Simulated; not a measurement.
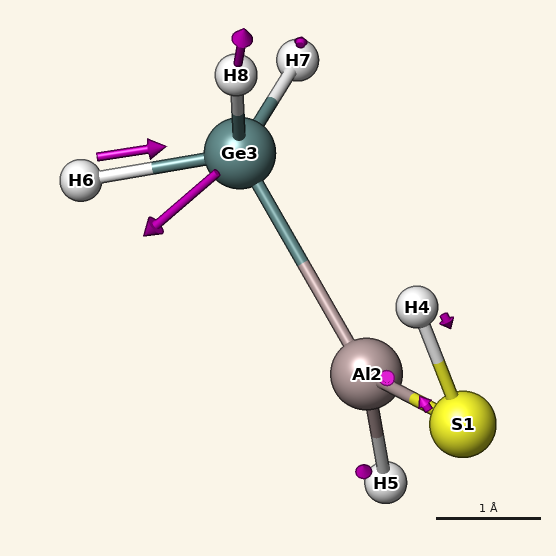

Arrows show the forces on the atoms, 0.8 Å of arrow for 1 eV/Å; forces under a tenth of the largest aren't drawn. Level of theory: r2SCAN-D4/def2-TZVPP.

On which atom is the force largest, and how large is it?

Answer. On Ge3: 1.30 eV/Å.

Along which bond is the force strongest?

Answer. Ge3–H6, now 1.600 Å: the forces pull its atoms together, so a first step downhill shortens it.

List the force components in the frame of the picture (x right, y up, z towards the viewer), in eV/Å.

```csv
atom,Fx,Fy,Fz
S1,−0.12,0.18,0.03
Al2,0.00,−0.01,−0.21
Ge3,−0.90,−0.78,−0.53
H4,0.09,−0.18,−0.06
H5,−0.01,0.11,0.20
H6,0.85,0.13,0.08
H7,0.02,0.11,−0.09
H8,0.07,0.43,0.59
```

The r2SCAN-D4/def2-TZVPP run behind this (8 atoms in its input) took 5.5 s of wall time on 2 threads (processor not recorded). The program was a development build.
